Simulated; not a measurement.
## 1T-SrBrI bilayer (like faces together) in a perpendicular field

What dipole does a perpendicular field induce in the 1T-SrBrI bilayer (like faces together), and does the gap follow? A positive field points along +c.

Calculated with an electronic-structure code; plane-wave DFT, PBE-D3(BJ), built-in PAW, in the first sound run; inputs show where later runs differ.

**1. Starting point**

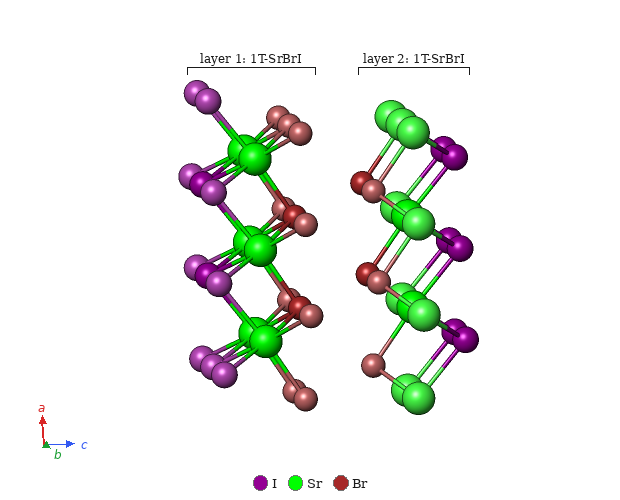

Start, viewed from the side, with the c axis across the page; iodine purple, strontium green, bromine red. 2×1×1 cells are drawn. Some periodic images of atoms are drawn too.

The cell holds 6 atoms: 2 I, 2 Sr and 2 Br. Cell: a = 4.390 Å, b = 4.390 Å, c = 52.581 Å, α = 90.0°, β = 90.0°, γ = 120.0°. Regions: layer 1: 1T-SrBrI, 3 atoms (1 I, 1 Sr and 1 Br); layer 2: 1T-SrBrI, 3 atoms (1 I, 1 Sr and 1 Br). Vacuum lies along c.

**2. Relaxing the slab**

The starting cell is a guess, so the in-plane lattice and the atoms are relaxed first, with the slab cut off from its images along the normal.

Input file input.yaml:

```yaml
crystal:
  lattice:
    - [4.390315, 0.0, 0.0]
    - [-2.1951575, 3.8021243206, 0.0]
    - [0.0, 0.0, 52.5809414367]
  atoms:
    - { symbol: I, position: [0.6666666667, 0.3333333333, 0.3974824229] }
    - { symbol: Sr, position: [0.0, 0.0, 0.4365461684] }
    - { symbol: Br, position: [0.3333333333, 0.6666666667, 0.4695707236] }
    - { symbol: I, position: [0.0, 0.0, 0.6025175771] }
    - { symbol: Sr, position: [0.3333333333, 0.6666666667, 0.5634538316] }
    - { symbol: Br, position: [0.6666666667, 0.3333333333, 0.5304292764] }
  periodic: [true, true, false]
kpoints:
  mp_grid: { grid: [12, 12, 1] }
hamiltonian:
  xc: pbe
  dispersion: d3bj
scf:
  occupations: { method: fermi_dirac, width: 0.05 }
  convergence: { dr2_threshold: 1.0e-09 }
relax:
  f_tol: 0.004
  max_steps: 90
  cell: {}
output:
  write_potential: true
  write_density: true
  volumetric_format: npy
```

Command:

```console
> dft run input.yaml --threads 4 --pin off --max-ram 12288MiB --backend cpu --events-out ev --progress --plain --runs-dir out
```

Numbers of over 12 decimals in the logs are rounded to 6 here.

The program printed:

```text
Warning: relax.cell: scf.convergence.dr2_threshold = 1e-9 eV is looser than the 1.38937926598e-10 eV advised for a relaxation that steers and ends on the stress (1e-10 eV for each atom of the cell: 6, times the square of relax.cell.stress_2d_tol = 0.05 N/m over 20.8 Å (the atoms' height at the walk's start and 5 Å past either face), 2.406e-2 GPa, over a crystal's default 0.05). What an SCF threshold leaves in a stress goes as its square root, and in the free energy as the threshold itself, and one threshold admits the most on a small cell: [figures from the program's tests cut] Set scf.convergence.dr2_threshold to 1.38937926598e-10 eV or tighter. [rest of the remark cut]
Engine: dft, x86_64-unknown-linux-gnu
Pseudopotentials: kind: paw
Pseudopotential: I, paw, valence charge 17, recommended cutoff 420 eV (normal), I.paw
Pseudopotential: Sr, paw, valence charge 10, recommended cutoff 420 eV (normal), Sr.paw
Pseudopotential: Br, paw, valence charge 7, recommended cutoff 420 eV (normal), Br.paw
Functional definition: PBE
  parameter kappa = 0.804
  parameter beta = 0.066725
  exchange = pbe_x(kappa = kappa, mu = beta*pi^2/3)
  correlation = pbe_c(beta = beta)
Crystal: 6 atoms, lattice volume = 877.709 Å³
Basis set: ecut = 420 eV, 17281 PW (Γ), exchange–correlation on 60×60×720 points (8 copies of the dense FFT grid, shifted against one another)
Bands: 41, of which v1, the nominal top of the filled ones, is band 34 counted from 1 (33 counted from 0)
Symmetry: 6 space group operations
Space group: P3m1 (ITA 156), of the structure as read, at distance tolerance 9.6e-5 Å
k-points: 19 of 144 (time reversal used)
Non-local potential: I, projectors of the file, l = 0: 2, l = 1: 2, l = 2: 2, l = 3: 2
Non-local potential: Sr, projectors of the file, l = 0: 3, l = 1: 2, l = 2: 2
Non-local potential: Br, projectors of the file, l = 0: 2, l = 1: 2, l = 2: 2
PAW form: soft (Blöchl's): semilocal exchange-correlation on the pseudo side does not see the compensation charge
PAW one-centre angular grid: I, 590 points (default); XC on 64 Gauss nodes
PAW one-centre angular grid: Sr, 110 points (default); XC on 64 Gauss nodes
PAW one-centre angular grid: Br, 110 points (default); XC on 64 Gauss nodes
Initial density: superposition of atomic densities (neutral atoms: chi_scale 0, normalization atom), corrected by the library's trained network
Initial wavefunctions: pseudopotential atomic-orbital guess
Functional: x = pbe(κ = 0.804, μ = 0.219515), c = pbe(β = 0.066725)
SCF iter   1: F=—  HF=-27693.177620 eV  |F-HF|=—  |Δ(HF+E_count)|=         —  Δρ=4.22e-4  dr2=1.18e-2  ethr=1.77e-3  ⟨swp⟩=25.5  Hψ=7311  notcnv=0  defer=1
preconditioner: auto → Resta (q_TF=auto, 1.781 Å⁻¹)  ε∞=1.7  [insulator: Δε(μ)=3.694 eV  Ē_g=8.013 eV  σ=0.050 eV  W_gap=1.00  n_scr=94 (ndim 8)  ℏωp=6.6 eV  f_vac=0.722  D(μ)=0.00/eV (n_scr^D=0)  ε∞_Penn≈1.7  vacuum switching on, ρ_ref=4.7e-3 e/Å³]
SCF iter   2: F=—  HF=-27693.181619 eV  |F-HF|=—  |Δ(HF+E_count)|=   4.00e-3  Δρ=2.64e-4  dr2=2.03e-3  ethr=1.74e-5  ⟨swp⟩=4.8  Hψ=2392  notcnv=0  defer=48
SCF iter   3: F=—  HF=-27693.181642 eV  |F-HF|=—  |Δ(HF+E_count)|=   2.24e-5  Δρ=1.20e-4  dr2=2.03e-4  ethr=2.98e-6  ⟨swp⟩=3.3  Hψ=1469  notcnv=0  defer=48
SCF iter   4: F=—  HF=-27693.181935 eV  |F-HF|=—  |Δ(HF+E_count)|=   2.93e-4  Δρ=4.36e-5  dr2=3.18e-5  ethr=2.99e-7  ⟨swp⟩=3.3  Hψ=1361  notcnv=0  defer=48
SCF iter   5: F=—  HF=-27693.181952 eV  |F-HF|=—  |Δ(HF+E_count)|=   1.71e-5  Δρ=1.40e-5  dr2=1.79e-6  ethr=4.68e-8  ⟨swp⟩=2.3  Hψ=1062  notcnv=0  defer=48
SCF iter   6: F=—  HF=-27693.182158 eV  |F-HF|=—  |Δ(HF+E_count)|=   2.06e-4  Δρ=4.42e-6  dr2=1.46e-7  ethr=2.63e-9  ⟨swp⟩=2.7  Hψ=1454  notcnv=0  defer=48
SCF iter   7: F=—  HF=-27693.182158 eV  |F-HF|=—  |Δ(HF+E_count)|=   2.42e-7  Δρ=1.10e-6  dr2=2.11e-8  ethr=2.15e-10  ⟨swp⟩=2.9  Hψ=1594  notcnv=0  defer=48
SCF iter   8: F=—  HF=-27693.182158 eV  |F-HF|=—  |Δ(HF+E_count)|=   4.82e-8  Δρ=3.21e-7  dr2=1.48e-9  ethr=3.10e-11  ⟨swp⟩=3.9  Hψ=1705  notcnv=0  defer=48
SCF iter   9: F=-27693.182158 eV  HF=-27693.182158 eV  |F-HF|=5.38e-10  |Δ(HF+E_count)|=   2.44e-9  Δρ=1.30e-7  dr2=2.35e-10  ethr=1.47e-12  ⟨swp⟩=11.5  Hψ=5722  notcnv=0
SCF 1 converged in 9 iterations: F = -27693.182158 eV  dr2 = 2.35e-10
  greatest PAW one-centre occupation: 0.999 electrons in one spin orbital (limit 2), on the I atom at site 3 (counted from 0), in its partial waves of l = 2
relax step   1: F+E_penalty+E_count = -27693.18215793 eV  Δ(F+E_penalty+E_count) = +0.000e0 eV  max|allowed force component| = 2.845e-1 eV/Å  Δτ_max = 0.0000 Å  P = +1.375 N/m  Ω = 877.709 Å³  fix = [c, alpha, beta]  reactions: c +0.000 N/m  (9 SCF iters, accepted)
Crystal: 6 atoms, lattice volume = 915.464 Å³
Basis set: ecut = 420 eV, 17965 PW (Γ), exchange–correlation on 60×60×720 points (8 copies of the dense FFT grid, shifted against one another)
Initial density: handed on by an earlier stage of this run
Initial wavefunctions: those handed on with the density
iter 1 solved again at ethr=1.07e-4 eV; its pass at ethr=3.10e-3 eV (dr2=7.28e-2 eV) is discarded
SCF iter   1: F=—  HF=-27693.312318 eV  |F-HF|=—  |Δ(HF+E_count)|=         —  Δρ=2.38e-3  dr2=7.06e-2  ethr=1.07e-4  ⟨swp⟩=3.9  Hψ=6324  notcnv=0
preconditioner: auto → Resta (q_TF=auto, 1.769 Å⁻¹)  ε∞=1.5  [insulator: Δε(μ)=4.044 eV  Ē_g=9.411 eV  σ=0.050 eV  W_gap=1.00  n_scr=94 (ndim 8)  ℏωp=6.9 eV  f_vac=0.730  D(μ)=0.00/eV (n_scr^D=0)  ε∞_Penn≈1.5  vacuum switching on, ρ_ref=6.4e-3 e/Å³]
SCF iter   2: F=—  HF=-27693.300801 eV  |F-HF|=—  |Δ(HF+E_count)|=   1.15e-2  Δρ=1.08e-3  dr2=8.75e-3  ethr=1.04e-4  ⟨swp⟩=4.5  Hψ=1501  notcnv=0
SCF iter   3: F=—  HF=-27693.301207 eV  |F-HF|=—  |Δ(HF+E_count)|=   4.07e-4  Δρ=5.29e-4  dr2=2.31e-3  ethr=1.29e-5  ⟨swp⟩=2.7  Hψ=1215  notcnv=0
SCF iter   4: F=—  HF=-27693.301771 eV  |F-HF|=—  |Δ(HF+E_count)|=   5.64e-4  Δρ=1.04e-4  dr2=6.43e-4  ethr=3.40e-6  ⟨swp⟩=2.5  Hψ=1197  notcnv=0
SCF iter   5: F=—  HF=-27693.301651 eV  |F-HF|=—  |Δ(HF+E_count)|=   1.20e-4  Δρ=4.38e-5  dr2=2.10e-5  ethr=9.45e-7  ⟨swp⟩=2.4  Hψ=1134  notcnv=0
SCF iter   6: F=—  HF=-27693.301679 eV  |F-HF|=—  |Δ(HF+E_count)|=   2.87e-5  Δρ=1.46e-5  dr2=1.62e-6  ethr=3.09e-8  ⟨swp⟩=2.9  Hψ=1466  notcnv=0
SCF iter   7: F=—  HF=-27693.301882 eV  |F-HF|=—  |Δ(HF+E_count)|=   2.03e-4  Δρ=3.59e-6  dr2=9.63e-8  ethr=2.39e-9  ⟨swp⟩=2.3  Hψ=1231  notcnv=0
SCF iter   8: F=—  HF=-27693.301882 eV  |F-HF|=—  |Δ(HF+E_count)|=   1.20e-7  Δρ=6.71e-7  dr2=3.81e-9  ethr=1.42e-10  ⟨swp⟩=3.5  Hψ=1723  notcnv=0
[...]
SCF 3 converged in 10 iterations: F = -27693.349998 eV  dr2 = 2.07e-10
relax step   3: F+E_penalty+E_count = -27693.34999751 eV  Δ(F+E_penalty+E_count) = -4.812e-2 eV  max|allowed force component| = 7.459e-2 eV/Å  Δτ_max = 0.1947 Å  P = +0.940 N/m  Ω = 942.100 Å³  energy of the carried Pulay correction = -9.320e-4 eV  fix = [c, alpha, beta]  reactions: c +0.000 N/m  (10 SCF iters, accepted)
[...]
relax step   4: F+E_penalty+E_count = -27693.37501475 eV  Δ(F+E_penalty+E_count) = -2.502e-2 eV  max|allowed force component| = 8.244e-3 eV/Å  Δτ_max = 0.1976 Å  P = +0.247 N/m  Ω = 974.164 Å³  energy of the carried Pulay correction = -1.372e-3 eV  fix = [c, alpha, beta]  reactions: c +0.000 N/m  (10 SCF iters, accepted)
[...]
relax step   5: F+E_penalty+E_count = -27693.37677259 eV  Δ(F+E_penalty+E_count) = -1.758e-3 eV  max|allowed force component| = 4.552e-3 eV/Å  Δτ_max = 0.0364 Å  P = +0.009 N/m  Ω = 986.742 Å³  energy of the carried Pulay correction = -1.540e-3 eV  fix = [c, alpha, beta]  reactions: c +0.000 N/m  (8 SCF iters, accepted)
[...]
relax step   6: F+E_penalty+E_count = -27693.37678288 eV  Δ(F+E_penalty+E_count) = -1.028e-5 eV  max|allowed force component| = 3.937e-3 eV/Å  Δτ_max = 0.0111 Å  P = +0.002 N/m  Ω = 987.773 Å³  energy of the carried Pulay correction = -1.554e-3 eV  fix = [c, alpha, beta]  reactions: c +0.000 N/m  (7 SCF iters, accepted)
[...]
relax step   7: F+E_penalty+E_count = -27693.37812842 eV  Δ(F+E_penalty+E_count) = -1.346e-3 eV  max|allowed force component| = 4.077e-3 eV/Å  Δτ_max = 0.0000 Å  P = +0.003 N/m  Ω = 987.773 Å³  fix = [c, alpha, beta]  reactions: c +0.000 N/m  stress off target by 3.49e-3 N/m on what of the cell is left free  SCF on the basis re-selected at this cell (its energy is not comparable with the rows above)  (7 SCF iters)
[...]
relax step   8: F+E_penalty+E_count = -27693.37813190 eV  Δ(F+E_penalty+E_count) = -3.484e-6 eV  max|allowed force component| = 1.219e-3 eV/Å  Δτ_max = 0.0018 Å  P = -0.002 N/m  Ω = 987.773 Å³  fix = [c, alpha, beta]  reactions: c -0.000 N/m  (5 SCF iters, accepted)
iter 1 solved again at ethr=2.21e-6 eV; its pass at ethr=3.10e-3 eV (dr2=1.51e-3 eV) is discarded
SCF iter   1: F=—  HF=-27693.377986 eV  |F-HF|=—  |Δ(HF+E_count)|=         —  Δρ=1.96e-6  dr2=3.80e-8  ethr=2.21e-6  ⟨swp⟩=5.2  Hψ=9868  notcnv=0
eigensolver tolerance schedule: the retry pair's looser diagonalisation over-reported the residual by 39626.07 of it (diagonalisation noise at an unbounded share of the residual, at the tolerance the schedule requests for it); recorded, not acted on — ethr = c·dr2/N_el stays at c = 1.0e-1
preconditioner: auto → Resta (q_TF=auto, 1.747 Å⁻¹)  ε∞=1.6  [insulator: Δε(μ)=4.251 eV  Ē_g=8.075 eV  σ=0.050 eV  W_gap=1.00  n_scr=106 (ndim 8)  ℏωp=6.3 eV  f_vac=0.745  D(μ)=0.00/eV (n_scr^D=0)  ε∞_Penn≈1.6  vacuum switching on, ρ_ref=4.7e-3 e/Å³]
SCF iter   2: F=—  HF=-27693.378132 eV  |F-HF|=—  |Δ(HF+E_count)|=   1.46e-4  Δρ=1.36e-6  dr2=3.08e-8  ethr=5.59e-11  ⟨swp⟩=6.9  Hψ=3591  notcnv=0
SCF iter   3: F=—  HF=-27693.378132 eV  |F-HF|=—  |Δ(HF+E_count)|=   8.59e-9  Δρ=8.00e-7  dr2=7.50e-9  ethr=4.53e-11  ⟨swp⟩=2.0  Hψ=909  notcnv=0
SCF iter   4: F=—  HF=-27693.378132 eV  |F-HF|=—  |Δ(HF+E_count)|=   1.74e-9  Δρ=4.39e-7  dr2=1.73e-9  ethr=1.10e-11  ⟨swp⟩=3.0  Hψ=1576  notcnv=0
SCF iter   5: F=—  HF=-27693.378132 eV  |F-HF|=—  |Δ(HF+E_count)|=  8.37e-11  Δρ=3.08e-7  dr2=1.04e-9  ethr=1.47e-12  ⟨swp⟩=18.5  Hψ=6385  notcnv=0
SCF iter   6: F=-27693.378132 eV  HF=-27693.378132 eV  |F-HF|=1.16e-10  |Δ(HF+E_count)|=  3.13e-10  Δρ=6.35e-8  dr2=4.89e-11  ethr=1.47e-12  ⟨swp⟩=9.4  Hψ=4883  notcnv=0
SCF 9 converged in 6 iterations: F = -27693.378132 eV  dr2 = 4.89e-11
relax step   9: F+E_penalty+E_count = -27693.37813190 eV  Δ(F+E_penalty+E_count) = -5.821e-10 eV  max|allowed force component| = 1.221e-3 eV/Å  Δτ_max = 0.0000 Å  P = -0.002 N/m  Ω = 987.773 Å³  fix = [c, alpha, beta]  reactions: c -0.000 N/m  stress off target by 1.65e-3 N/m on what of the cell is left free  SCF on the basis re-selected at this cell (its energy is not comparable with the rows above)  (6 SCF iters)
basis re-selected at this cell: Δ(F+E_penalty+E_count) = -5.821e-10 eV, ΔP = -0.000 N/m vs the last step (what re-selecting the basis moved, of the pressure what is left beyond the Pulay correction that the steps carried, after the strain that the cell walked since its last selection, with what the two solves' SCF thresholds leave and, on support functions, any second-order correction that the steps lacked; it is no  [...]
WARN: The output density's exchange-correlation potential varies sharply where the density is thin. Do not read a vacuum level from v_tot or v_xc, or from such a field of the output density. On a cell that repeats whose density bears no net charge and no dipole along the vacuum's axis use v_es (v_loc + v_h of the components); under efield.dipole_correction with no amplitude use v_es + v_field, which holds any externa [...]
SCF converged after 6 iterations
Free energy (F): -27693.378132 eV
Harris-Foulkes:  -27693.378132 eV  (|F-HF|=1.16e-10)
Internal energy: -27693.378132 eV  (E = F + TS)
E sigma→0 (E₀):  -27693.378132 eV
Fermi energy:    -4.807359 eV
--- Per-component energies (eV) ---
  E_band       = -1775.888310
  E_kinetic    = 1134.912908
  E_local      = -202035.683560  (includes V_loc(G=0)·N_el)
  E_nonlocal   = 364.128122
  E_hartree    = 100245.250094
  E_xc         = -1132.879695
  E_vxc        = -789.666035  (∫ρ·V_xc dr)
  E_paw        = -19516.447917  (= ΣΔE_a)
  E_vpaw       = -940.079890  (= ΣTr[D̂ρ^β])
  E_aug_tail   = -0.000027  (compensation charges beyond the density's cutoff)
  E_ewald      = 93248.580081
  E_disp       = -1.238137  (pairwise vdW)
  E_smearing   = -0.000000  (= −TS)
  E_closure    = 0.000000  (closes the sum)
  Σ components = -27693.378132   (vs F -27693.378132, Δ=0.00e0)
--- Forces (eV/Å), atoms counted from 1 ---
  atom   1  I      0.00000000     0.00000000     0.00122102
  atom   2  Sr    -0.00000000    -0.00000000    -0.00097902
  atom   3  Br     0.00000000    -0.00000000    -0.00030281
  atom   4  I      0.00000000     0.00000000    -0.00118174
  atom   5  Sr     0.00000000    -0.00000000     0.00090345
  atom   6  Br     0.00000000    -0.00000000     0.00033969
  max |Σ_I F_I| component: 5.86e-7 eV/Å
--- 2D stress c σ (N/m, compression-positive) ---
       -0.001646       0.000000       0.000000
        0.000000      -0.001646      -0.000000
        0.000000      -0.000000      -0.000000
  P = ½ c Tr σ = -0.0016 N/m
--- Band table (eV; the first three rows and the last of 19) ---
  k-point 0: bands = [... 30 lower, -7.0989, -7.0989, -6.9407, -6.9407, -2.6747, -2.0176 (-2.0176°), -1.7679 (-1.7679°), -1.7679 (-1.7679°), ... 3 higher]
  k-point 1: bands = [... 30 lower, -7.1598, -7.1258, -7.0105, -6.9674, -2.5131, -1.9554 (-1.9554°), -1.8223 (-1.8223°), -1.7140 (-1.7140°), ... 3 higher]
  k-point 2: bands = [... 30 lower, -7.3665, -7.1953, -7.1080, -7.0370, -2.2313, -2.0991, -1.8391, -1.4623, ... 3 higher]
  k-point 18: bands = [... 30 lower, -7.7314, -7.6270, -7.5643, -7.4153, -1.5738, -1.5528, -1.4377, -1.3580, ... 3 higher]
  ° read free of the cell's end (the report's vacuum.weakly_bound_levels)
--- Relaxed structure (7 steps of the walk, 7 accepted, 2 SCFs on fresh bases) ---
  F+E_penalty+E_count = -27693.37813190 eV   max|allowed force component| = 1.221e-3 eV/Å   (the final SCF, on the basis selected at the relaxed cell)
  cell:  # Å, volume = 987.7733 Å³
    - [4.657460, 0.0, 0]
    - [-2.328730, 4.033479, 0]
    - [0, 0, 52.5809414367]
  atoms:
    - { symbol: I, position: [0.666667, 0.333333, 0.409394] }
    - { symbol: Sr, position: [0, 0, 0.444947] }
    - { symbol: Br, position: [0.333333, 0.666667, 0.473069] }
    - { symbol: I, position: [0, 0, 0.590572] }
    - { symbol: Sr, position: [0.333333, 0.666667, 0.555017] }
    - { symbol: Br, position: [0.666667, 0.333333, 0.527002] }
```

The job ended after 2.4 min (4 threads of Intel Xeon Platinum 8488C (Sapphire Rapids), shared host; peak memory 1.7 GiB).

Relaxation path:

```tsv
step	energy less that of the first step (eV)	largest force component (eV/Å)	volume (Å³)
1	0.0000	0.2845	877.71
2	-0.1197	0.0949	915.46
3	-0.1678	0.0746	942.10
4	-0.1929	0.0082	974.16
5	-0.1946	0.0046	986.74
6	-0.1946	0.0039	987.77
7*	-0.1960	0.0041	987.77
8	-0.1960	0.0012	987.77
9*	-0.1960	0.0012	987.77
```

Relaxation steps marked * repeat the geometry before them on a plane-wave basis chosen anew for their cell, so energy and pressure can jump there.

The run keeps the 6 symmetry operations that it works with, so distortions that break them were not tested.

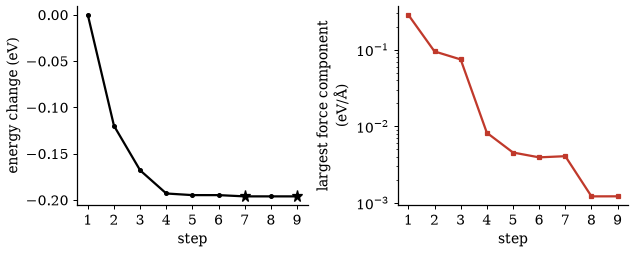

Energy and largest force along the relaxation. Stars mark steps on a basis chosen anew.

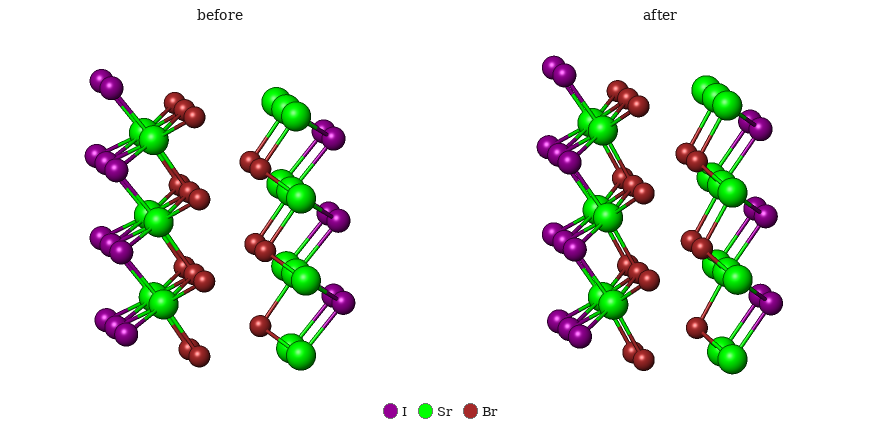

The structure before and after the relaxation, drawn at the same scale.

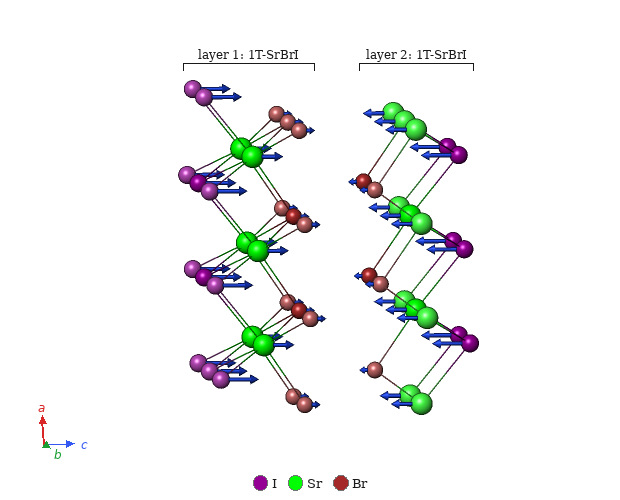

Displacements in the relaxation, exaggerated, measured against the changing cell; the longest in the cell stands for 0.63 Å. 2×1×1 cells are drawn. Some periodic images of atoms are drawn too.

```tsv
cell as run	before	after	change
a (Å)	4.390	4.657	+6.1 %
b (Å)	4.390	4.657	+6.1 %
```

The atoms that moved most (Å, along periodic axes as changes of fractional coordinates times the final cell, across vacuum about the mean position):

```tsv
atom	dx	dy	dz	length
I4	0.000	0.000	-0.628	0.628
I1	0.000	0.000	0.626	0.626
Sr5	0.000	0.000	-0.444	0.444
Sr2	0.000	0.000	0.442	0.442
Br3	0.000	0.000	0.184	0.184
Br6	0.000	0.000	-0.180	0.180
```

Final coordinates:

```xyz
6
Lattice="4.6575 0.0000 0.0000 -2.3287 4.0335 0.0000 0.0000 0.0000 52.5809" Properties=species:S:1:pos:R:3
I     2.3287    1.3445   21.5263
Sr    0.0000    0.0000   23.3957
Br    0.0000    2.6890   24.8744
I     0.0000    0.0000   31.0528
Sr    0.0000    2.6890   29.1833
Br    2.3287    1.3445   27.7103
```

This step gave:

* gap on the k-mesh: 4.251 eV

The lattice constant a goes from 4.390 to 4.657 Å.

(Part 1 of 4 ends here.)

[Logs are printed without paths, hosts, clocks, repeated set-up lines and the standing remarks that a program may print on its own settings, such as how far it seeks lower states.]

[Hosts, paths, dates, database ids (printed as entryN), source tags and the programs' standing remarks are cut or masked in the printed files.]

[Maps of the electrostatic potential energy from the program leave out the sawtooth potential of an applied field or a dipole correction, so their vacuum need not be flat; planar profiles and work functions include it.]
